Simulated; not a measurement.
# ZnBr2 (fluorite type): testing the settings of optics runs

Which of these optics inputs for ZnBr2 (fluorite type) end well? Each is run as it stands.

Method: plane waves, PAW; the settings change from run to run, as each input shows.

## 1. The structure to begin with

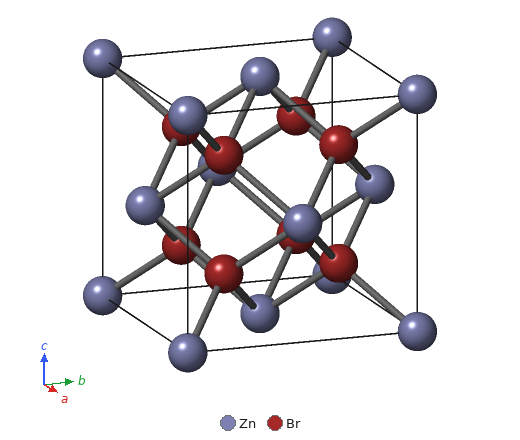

Start, viewed slightly off an axis; zinc blue, bromine red. Atoms on the faces are drawn again on the opposite ones. The cell drawn here is the conventional one.

As a file:

```xyz
3
Lattice="0.0000 3.3460 3.3460 3.3460 0.0000 3.3460 3.3460 3.3460 0.0000" Properties=species:S:1:pos:R:3 pbc="T T T"
Zn    0.0000    0.0000    0.0000
Br    1.6730    1.6730    1.6730
Br    5.0190    5.0190    5.0190
```

Cell and atoms come from an earlier r2SCAN relaxation.

For scale, an earlier run with the standard settings (PBE, 6×6×6, gaussian width 0.1 eV, scissors 0 eV) gave tallest peak of ε₂: 10.9 at 5.05 eV.

## 2. Run 1

The input, input.yaml:

```yaml
crystal:
  lattice:
    - [0.0, 3.3459756186, 3.3459756186]
    - [3.3459756186, 0.0, 3.3459756186]
    - [3.3459756186, 3.3459756186, 0.0]
  atoms:
    - { symbol: Zn, position: [0.0, 0.0, 0.0] }
    - { symbol: Br, position: [0.25, 0.25, 0.25] }
    - { symbol: Br, position: [0.75, 0.75, 0.75] }
kpoints:
  mp_grid: { grid: [4, 4, 4] }
hamiltonian:
  xc: r2scan
scf:
  occupations: { method: fermi_dirac, width: 0.02 }
output:
  optics:
    e_range: [0, 30]
    de: 0.05
    sigma: 0.03
    scissors: 0
    scheme: gaussian
    drude_damping: 0.02
    bands: { spectra_wanted_up_to: 30 }
    kdotp_interpolation: "off"
  write_density: true
  write_potential: true
  elf: true
  volumetric_format: npy
```

On the command line:

```sh
dft run input.yaml --threads 4 --pin off --max-ram 3686MiB --backend cpu --events-out ev --progress --plain --runs-dir out
```

Output:

```text
Warning: RAYON_NUM_THREADS=4 ignored (pool sized by the plan → 4); use --threads N
Engine: dft, aarch64-unknown-linux-gnu
Pseudopotentials: kind: paw
Pseudopotential: Zn, paw, valence charge 12, recommended cutoff 500 eV (meta_gga), Zn.paw
Pseudopotential: Br, paw, valence charge 7, recommended cutoff 500 eV (meta_gga), Br.paw
Functional definition: r2SCAN
  parameter k0 = 0.174
  parameter k1 = 0.065
  parameter a1 = 4.9479
  exchange = r2scan_x(k0 = k0, k1 = k1, a1 = a1)
  correlation = r2scan_c
Crystal: 3 atoms, lattice volume = 74.920 Å³
Basis set: ecut = 500 eV, 1917 PW (Γ), exchange–correlation on 144×144×144 points (64 copies of the dense FFT grid, shifted against one another)
Bands: 17, of which v1, the nominal top of the filled ones, is band 13 counted from 1 (12 counted from 0)
Symmetry: 48 space group operations
Space group: Fm-3m (ITA 225), of the structure as read, at distance tolerance 4.2e-5 Å
k-points: 8 of 64
Non-local potential: Zn, projectors of the file, l = 0: 2, l = 1: 2, l = 2: 3, l = 3: 1
Non-local potential: Br, projectors of the file, l = 0: 2, l = 1: 2, l = 2: 2
PAW form: soft (Blöchl's): semilocal exchange-correlation on the pseudo side does not see the compensation charge
PAW frozen core: Zn, regenerated for the run's functional (the file was generated under x = pbe(κ = 0.804, μ = 0.2195149727645171), c = pbe(β = 0.06672455060314922))
PAW frozen core: Br, regenerated for the run's functional (the file was generated under x = pbe(κ = 0.804, μ = 0.2195149727645171), c = pbe(β = 0.06672455060314922))
PAW one-centre angular grid: Zn, 590 points (default); XC on 261 of its mesh's 2673 points in the sphere
PAW one-centre angular grid: Br, 302 points (default); XC on 160 Gauss nodes
Initial density: superposition of atomic densities (neutral atoms: chi_scale 0, normalization atom), corrected by the library's trained network
Initial wavefunctions: pseudopotential atomic-orbital guess
Functional: x = r2scan, c = r2scan; τ floored in thin density (d = 2e-4 eV/Å³)
SCF iter   1: F=—  HF=-8912.648022 eV  |F-HF|=—  |Δ(HF+E_count)|=         —  Δρ=1.39e-2  dr2=9.76e-2  dr2_τ=7.21e-3  ethr=1.77e-3  ⟨swp⟩=6.9  Hψ=795  notcnv=0
preconditioner: auto → none  [insulator: Δε(μ)=0.309 eV  Ē_g=11.811 eV  σ=0.020 eV  W_gap=1.00  n_scr=14 (ndim 8)  ℏωp=21.9 eV  f_vac=0.057  D(μ)=0.00/eV (n_scr^D=0)  ε∞_Penn≈4.4]
SCF iter   2: F=—  HF=-8912.634824 eV  |F-HF|=—  |Δ(HF+E_count)|=   1.32e-2  Δρ=1.80e-3  dr2=1.87e-3  dr2_τ=5.14e-4  ethr=3.75e-4  ⟨swp⟩=2.0  Hψ=320  notcnv=0
SCF iter   3: F=—  HF=-8912.634989 eV  |F-HF|=—  |Δ(HF+E_count)|=   1.65e-4  Δρ=2.39e-3  dr2=1.89e-3  dr2_τ=1.98e-5  ethr=7.19e-6  ⟨swp⟩=3.0  Hψ=287  notcnv=0
SCF iter   4: F=—  HF=-8912.634918 eV  |F-HF|=—  |Δ(HF+E_count)|=   7.08e-5  Δρ=3.24e-4  dr2=1.63e-4  dr2_τ=1.27e-5  ethr=7.19e-6  ⟨swp⟩=2.0  Hψ=235  notcnv=0
SCF iter   5: F=—  HF=-8912.634833 eV  |F-HF|=—  |Δ(HF+E_count)|=   8.53e-5  Δρ=3.88e-5  dr2=1.09e-6  dr2_τ=7.19e-8  ethr=6.29e-7  ⟨swp⟩=2.2  Hψ=279  notcnv=0
SCF iter   6: F=—  HF=-8912.634841 eV  |F-HF|=—  |Δ(HF+E_count)|=   8.08e-6  Δρ=9.56e-6  dr2=8.39e-8  dr2_τ=1.22e-8  ethr=4.18e-9  ⟨swp⟩=2.6  Hψ=255  notcnv=0
SCF iter   7: F=—  HF=-8912.634841 eV  |F-HF|=—  |Δ(HF+E_count)|=   1.52e-8  Δρ=1.65e-6  dr2=1.67e-9  dr2_τ=5.04e-11  ethr=3.23e-10  ⟨swp⟩=2.0  Hψ=229  notcnv=0
SCF iter   8: F=—  HF=-8912.634841 eV  |F-HF|=—  |Δ(HF+E_count)|=  8.62e-10  Δρ=1.53e-7  dr2=1.29e-11  dr2_τ=1.88e-12  ethr=6.44e-12  ⟨swp⟩=2.0  Hψ=239  notcnv=0
SCF iter   9: F=-8912.634841 eV  HF=-8912.634841 eV  |F-HF|=0.00e0  |Δ(HF+E_count)|=  7.28e-12  Δρ=1.33e-8  dr2=8.11e-14  dr2_τ=4.26e-15  ethr=1.00e-12  ⟨swp⟩=3.0  Hψ=362  notcnv=0
SCF 1 converged in 9 iterations: F = -8912.634841 eV  dr2 = 8.11e-14
NSCF: frozen V_eff on 8 k-points
WARN: output.optics: on 3 of the rows wanted, those up to 30.000 eV, the energy-loss function is not bounded in the bands left out, and is left empty along some axis. In full: what the bands over the 71 summed would add to eps1, eps2 and the energy-loss function is held between a lower and an upper bound (11 Lanczos steps). eps1, eps2 and their loss function (loss_summed_bands) are given on every row as the summed bands alone make them. Along an axis, on a row where the two bounds hold the loss function to about 1 % of the greater of itself and 0.5 % of |1/eps|, its cell (loss_completed) is given, with the completed eps1 and eps2 that it is formed of (a cell that is left empty reads nan in the table and null in the record). The two bounds hold it so along every axis on 597 of the 600 rows up to 30.000 eV; on the other 3, the lowest at 0.050 eV, those cells are left empty along some axis; the steps ended with no row wanted left that a further step could bound, as where the summed bands' own error is too great, or, of a sum inside the cells of its k-points, where these part, or are assumed to part, too far in what the bands left out add (a denser output.optics.nscf_kmesh narrows that). The run works to bound the rows up to 30.000 eV and no higher ones: a peak of the loss function over that energy may be left empty with no warning. To have the run work for it, set output.optics.bands.spectra_wanted_up_to to a higher energy. perfect_screening_sum, loss_f_sum_n_eff and, beside carriers, perfect_screening_limit are those of loss_summed_bands: over the bounded function the two sums would run over rows that are not all bounded, and lack what the bands left out lay past the top of the energy grid. Bounded is said of the bands left out alone, which are those that the basis at basis.ecutwfc holds: it says nothing of that cutoff, of the k-point mesh, of what the sum inside its cells errs by (eps2_relative_error), of the factors of all_electron_strengths, nor of how far the SCF is converged
SCF converged after 9 iterations
Free energy (F): -8912.634841 eV
Harris-Foulkes:  -8912.634841 eV  (|F-HF|=0.00e0)
Internal energy: -8912.634722 eV  (E = F + TS)
E sigma→0 (E₀):  -8912.634782 eV
Entropy (-TS):   -0.000119 eV (-0.040 meV/atom)
Fermi energy:    4.692757 eV
--- Per-component energies (eV) ---
  E_band       = -40.243120
  E_kinetic    = 397.642159
  E_local      = -2417.033142  (includes V_loc(G=0)·N_el)
  E_nonlocal   = 764.397006
  E_hartree    = 961.140618
  E_xc         = -622.351067
  E_vxc        = -277.569373  (∫ρ·V_xc dr)
  E_paw        = -6397.390108  (= ΣΔE_a)
  E_vpaw       = -443.502466  (= ΣTr[D̂ρ^β])
  E_aug_tail   = -0.000047  (compensation charges beyond the density's cutoff)
  E_vtau       = 13.541523  (kinetic-family band-sum trace: ∫τ·v_τ [+ j·A + Jᵃ·Aᵃ] dr)
  E_ewald      = -1598.541136
  E_core_change = -0.499006  (= ΣΔE_core)
  E_smearing   = -0.000119  (= −TS)
  E_closure    = 0.000000  (closes the sum)
  Σ components = -8912.634841   (vs F -8912.634841, Δ=0.00e0)
--- Band table (eV; the first three rows and the last of 8) ---
  k-point 0: bands = ["-11.0726", "-9.2164", "-2.5438", "-2.5438", "-2.5438", "-2.3536", "-2.3536", "1.7525", "1.7525", "1.7525", "3.4058", "3.4058", "3.4058", "4.7740", "9.1783", "9.1783", "9.1783"]
  k-point 1: bands = ["-10.8055", "-9.5000", "-2.5104", "-2.5104", "-2.4057", "-2.3554", "-2.3554", "1.0788", "1.7585", "1.7585", "2.1840", "2.9655", "2.9655", "6.5818", "10.0628", "10.0765", "10.0765"]
  k-point 2: bands = ["-10.1779", "-10.1378", "-2.4832", "-2.4832", "-2.3497", "-2.3497", "-2.3180", "0.4854", "1.7664", "1.8632", "1.8632", "2.4651", "2.4651", "7.4240", "11.5364", "11.5364", "12.1120"]
  k-point 7: bands = ["-10.0997", "-10.0997", "-2.4134", "-2.3981", "-2.3647", "-2.3647", "-2.3617", "-0.9122", "0.1039", "2.0177", "2.0177", "4.3865", "4.4288", "6.7398", "10.7203", "11.9375", "11.9375"]
```

Wall time 4 s (4 threads of Arm Neoverse V2, shared host); peak memory 0.5 GiB.

The dielectric function from optics.tsv (isotropic), one row in 20 (narrow peaks fall between the rows):

```csv
E (eV),ε₂ xx,ε₁ xx
1.15,0.00,14.63
2.15,0.02,16.50
3.15,1.62,2.63
4.15,0.00,5.44
5.15,5.27,16.20
6.15,0.00,-1.79
7.15,15.33,8.93
8.15,0.33,-1.69
9.15,6.14,3.52
10.15,0.00,-0.02
11.15,0.11,-0.70
12.15,0.50,1.20
13.15,3.21,2.66
14.15,2.61,1.52
15.15,5.55,-0.27
16.15,2.86,0.01
17.15,0.25,-0.45
18.15,0.78,-0.07
19.15,0.46,-0.10
20.15,0.78,-0.53
21.15,0.26,0.20
22.15,0.57,0.48
23.15,0.19,0.11
24.15,0.17,0.19
25.15,0.29,0.43
26.15,0.20,-0.07
27.15,0.00,0.47
28.15,0.04,0.49
29.15,0.17,0.48
```

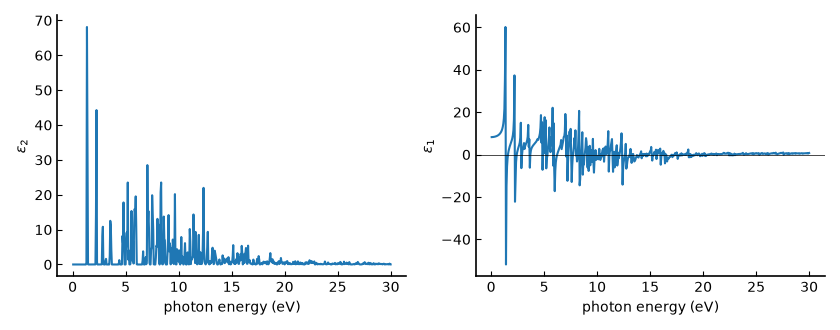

ε₂ and ε₁ against photon energy, from the bands summed.

Tallest peaks of ε₂: 68.1 at 1.35 eV, 44.3 at 2.25 eV, 28.5 at 7.05 eV.

## 3. Run 2

input.yaml: that of step 2 with these lines changed.

```diff
@@ -12,3 +12,3 @@
 hamiltonian:
-  xc: r2scan
+  xc: lda
 scf:
@@ -17,10 +17,9 @@
   optics:
-    e_range: [0, 30]
-    de: 0.05
-    sigma: 0.03
+    e_range: [2, 15]
+    de: 0.1
+    sigma: 0.05
     scissors: 0
-    scheme: gaussian
-    drude_damping: 0.02
-    bands: { spectra_wanted_up_to: 30 }
-    kdotp_interpolation: "off"
+    scheme: fermi_dirac
+    drude_damping: 0.2
+    bands: scf
   write_density: true
```

On the command line:

```sh
dft run input.yaml --threads 4 --pin off --max-ram 3686MiB --backend cpu --events-out ev --progress --plain --runs-dir out
```

Output:

```text
Warning: RAYON_NUM_THREADS=4 ignored (pool sized by the plan → 4); use --threads N
[... 2 set-up lines as earlier in the session ...]
Pseudopotential: Zn, paw, valence charge 12, recommended cutoff 420 eV (normal), Zn.paw
Pseudopotential: Br, paw, valence charge 7, recommended cutoff 420 eV (normal), Br.paw
Functional definition: SPW92
  exchange = slater_x
  correlation = pw_c
Crystal: 3 atoms, lattice volume = 74.920 Å³
Basis set: ecut = 420 eV, 1459 PW (Γ)
Bands: 17, of which v1, the nominal top of the filled ones, is band 13 counted from 1 (12 counted from 0)
[... 2 set-up lines as earlier in the session ...]
k-points: 8 of 64
[... 3 set-up lines as earlier in the session ...]
PAW frozen core: Zn, regenerated for the run's functional, and the local potential with it (the file was generated under x = pbe(κ = 0.804, μ = 0.2195149727645171), c = pbe(β = 0.06672455060314922))
PAW frozen core: Br, regenerated for the run's functional, and the local potential with it (the file was generated under x = pbe(κ = 0.804, μ = 0.2195149727645171), c = pbe(β = 0.06672455060314922))
PAW one-centre angular grid: Zn, 590 points (default); XC on 64 Gauss nodes
PAW one-centre angular grid: Br, 110 points (default); XC on 64 Gauss nodes
[... 2 set-up lines as earlier in the session ...]
Functional: x = slater, c = lda
SCF iter   1: F=—  HF=-8634.731585 eV  |F-HF|=—  |Δ(HF+E_count)|=         —  Δρ=4.45e-3  dr2=1.19e-2  ethr=1.77e-3  ⟨swp⟩=6.9  Hψ=760  notcnv=0
preconditioner: auto → none  [insulator: Δε(μ)=0.759 eV  Ē_g=10.831 eV  σ=0.020 eV  W_gap=0.67  n_scr=14 (ndim 8)  ℏωp=21.9 eV  f_vac=0.056  D(μ)=1.04/eV (n_scr^D=0)  ε∞_Penn≈5.1]
SCF iter   2: F=—  HF=-8634.726638 eV  |F-HF|=—  |Δ(HF+E_count)|=   4.95e-3  Δρ=2.32e-3  dr2=1.93e-3  ethr=4.57e-5  ⟨swp⟩=2.2  Hψ=323  notcnv=0
SCF iter   3: F=—  HF=-8634.726410 eV  |F-HF|=—  |Δ(HF+E_count)|=   2.28e-4  Δρ=9.28e-4  dr2=5.93e-4  ethr=7.44e-6  ⟨swp⟩=2.1  Hψ=256  notcnv=0
SCF iter   4: F=—  HF=-8634.726079 eV  |F-HF|=—  |Δ(HF+E_count)|=   3.31e-4  Δρ=2.01e-4  dr2=2.10e-5  ethr=2.28e-6  ⟨swp⟩=2.0  Hψ=224  notcnv=0
SCF iter   5: F=—  HF=-8634.726081 eV  |F-HF|=—  |Δ(HF+E_count)|=   1.98e-6  Δρ=3.56e-5  dr2=5.16e-7  ethr=8.09e-8  ⟨swp⟩=2.4  Hψ=209  notcnv=0
SCF iter   6: F=—  HF=-8634.726078 eV  |F-HF|=—  |Δ(HF+E_count)|=   2.87e-6  Δρ=4.48e-6  dr2=5.94e-9  ethr=1.98e-9  ⟨swp⟩=2.5  Hψ=238  notcnv=0
SCF iter   7: F=—  HF=-8634.726078 eV  |F-HF|=—  |Δ(HF+E_count)|=  5.04e-10  Δρ=1.68e-6  dr2=1.35e-9  ethr=2.29e-11  ⟨swp⟩=2.1  Hψ=239  notcnv=0
SCF iter   8: F=—  HF=-8634.726078 eV  |F-HF|=—  |Δ(HF+E_count)|=  4.53e-10  Δρ=3.33e-7  dr2=7.76e-11  ethr=5.19e-12  ⟨swp⟩=2.0  Hψ=177  notcnv=0
SCF iter   9: F=-8634.726078 eV  HF=-8634.726078 eV  |F-HF|=7.28e-12  |Δ(HF+E_count)|=  2.18e-11  Δρ=4.47e-8  dr2=9.32e-13  ethr=1.00e-12  ⟨swp⟩=3.0  Hψ=363  notcnv=0
SCF 1 converged in 9 iterations: F = -8634.726078 eV  dr2 = 9.32e-13
Optics k sum: 0 of 8 k-points
[...]
SCF converged after 9 iterations
Free energy (F): -8634.726078 eV
Harris-Foulkes:  -8634.726078 eV  (|F-HF|=7.28e-12)
Internal energy: -8634.724874 eV  (E = F + TS)
E sigma→0 (E₀):  -8634.725476 eV
Entropy (-TS):   -0.001204 eV (-0.401 meV/atom)
Fermi energy:    4.607196 eV
--- Per-component energies (eV) ---
  E_band       = -36.168851
  E_kinetic    = 397.367512
  E_local      = -2418.239080  (includes V_loc(G=0)·N_el)
  E_nonlocal   = 765.543925
  E_hartree    = 955.221874
  E_xc         = -654.534932
  E_vxc        = -259.068630  (∫ρ·V_xc dr)
  E_paw        = -6083.512869  (= ΣΔE_a)
  E_vpaw       = -432.216045  (= ΣTr[D̂ρ^β])
  E_aug_tail   = -0.000332  (compensation charges beyond the density's cutoff)
  E_ewald      = -1598.541136
  E_core_change = 1.970164  (= ΣΔE_core)
  E_smearing   = -0.001204  (= −TS)
  E_closure    = 0.000000  (closes the sum)
  Σ components = -8634.726078   (vs F -8634.726078, Δ=0.00e0)
--- Band table (eV; the first three rows and the last of 8) ---
  k-point 0: bands = ["-10.6340", "-8.8686", "-2.2964", "-2.2964", "-2.2964", "-2.1042", "-2.1042", "1.8278", "1.8278", "1.8278", "3.4259", "3.4259", "3.4259", "3.9725", "8.5449", "8.5449", "8.5449"]
  k-point 1: bands = ["-10.3769", "-9.1344", "-2.2614", "-2.2614", "-2.1565", "-2.1061", "-2.1061", "0.9982", "1.8120", "1.8120", "2.0755", "2.9880", "2.9880", "6.0510", "9.3514", "9.4162", "9.4162"]
  k-point 2: bands = ["-9.7772", "-9.7369", "-2.2338", "-2.2338", "-2.0991", "-2.0991", "-2.0660", "0.3204", "1.7259", "1.8823", "1.8823", "2.5074", "2.5074", "6.8788", "10.8001", "10.8001", "11.3667"]
  k-point 7: bands = ["-9.6995", "-9.6995", "-2.1585", "-2.1562", "-2.1156", "-2.1119", "-2.1119", "-0.9652", "0.1510", "2.0205", "2.0205", "4.3955", "4.4453", "6.1706", "10.1082", "11.0532", "11.0532"]
```

Wall time 3.7 s (4 threads of Arm Neoverse V2, shared host); peak memory 0.54 GiB.

optics.tsv begins:

```
# eps2_relative_error = 0.0047
# drude_weight_relative_error = 0.1081
# drude_damping_ev = 2e-1
# drude_plasma_energy_squared_ev2(xx yy zz xy xz yz) = 0.789752 0.789752 0.789752 -0.000000 0.000000 -0.000000
# drude_plasma_energy_ev(xx yy zz) = 0.888680 0.888680 0.888680
# f_sum_n_eff(xx yy zz) = 7.243674 7.243674 7.243674 of n_electrons = 26.000000
# n_bands = 17
# valid_up_to_ev = 3.524522
```

The dielectric function from optics.tsv (isotropic) (narrow peaks fall between the rows), cut at 3.5 eV, above which the bands summed leave lines out:

```csv
E (eV),ε₂ xx,ε₁ xx
2.00,6.96,3.19
2.10,6.44,2.35
2.20,5.70,1.41
2.30,4.36,0.79
2.40,3.09,1.01
2.50,2.30,1.51
2.60,1.83,2.00
2.70,1.52,2.44
2.80,1.32,2.83
2.90,1.18,3.19
3.00,1.10,3.52
3.10,1.05,3.82
3.20,1.03,4.12
3.30,1.03,4.40
3.40,1.06,4.69
3.50,1.10,4.97
```

[end of part 1 of 2]
